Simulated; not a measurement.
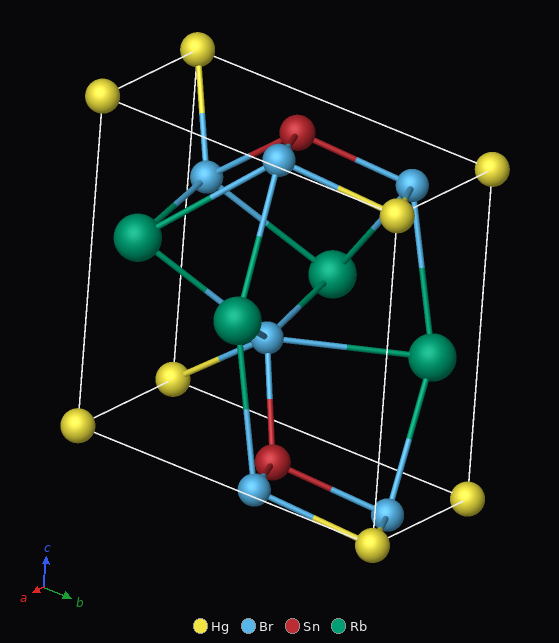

An orthographic ball-and-stick view of the structure, slightly off an axis. Atoms at the boundary of the simulation cell (the box) are drawn once for each face, edge or corner they touch.

```yaml
crystal:
  lattice:
    - [-4.28000, 4.28000, 3.59010]
    - [4.28000, -4.28000, 3.59010]
    - [4.28000, 4.28000, -3.59010]
  atoms:
    - { symbol: Hg, position: [0.00000, 0.00000, 0.00000] }
    - { symbol: Br, position: [0.42970, 0.42970, 0.34220] }
    - { symbol: Br, position: [0.57030, 0.91250, 0.00000] }
    - { symbol: Br, position: [0.08750, 0.08750, 0.65780] }
    - { symbol: Br, position: [0.91250, 0.57030, 0.00000] }
    - { symbol: Sn, position: [0.50000, 0.50000, 0.00000] }
    - { symbol: Rb, position: [0.00000, 0.50000, 0.50000] }
    - { symbol: Rb, position: [0.50000, 0.00000, 0.50000] }
```

Electronic-structure method: DFT, PAW plane waves, PBE. Parameters: E_cut = 420 eV, the zone sampled with 6×6×6 points, Fermi-Dirac smearing of 0.1 eV, no spin polarisation.

What net charge does each kind of atom have (Bader)?

Rb +0.83 e; Sn +1.07 e; Hg -0.10 e; Br -0.66 e.

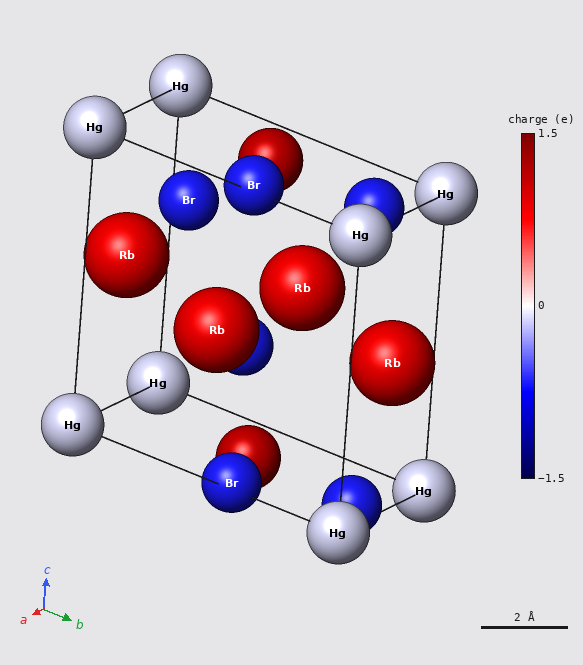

The atoms coloured by those charges.

Note that this is a generated cell, made by putting these elements into a known structure type (the compound may or may not exist in this form), and that it hasn't been relaxed. It went into a calculation with the program.

At this level of theory the cell isn't at rest (compressed, at 7 GPa and force components up to 1.7 eV/Å), so its distances can differ from those at equilibrium, the more so the softer the solid.

Time and hardware: the run behind this (8 atoms in its input) took 2.2 min of wall time on one thread (processor not recorded). The program was a development build.
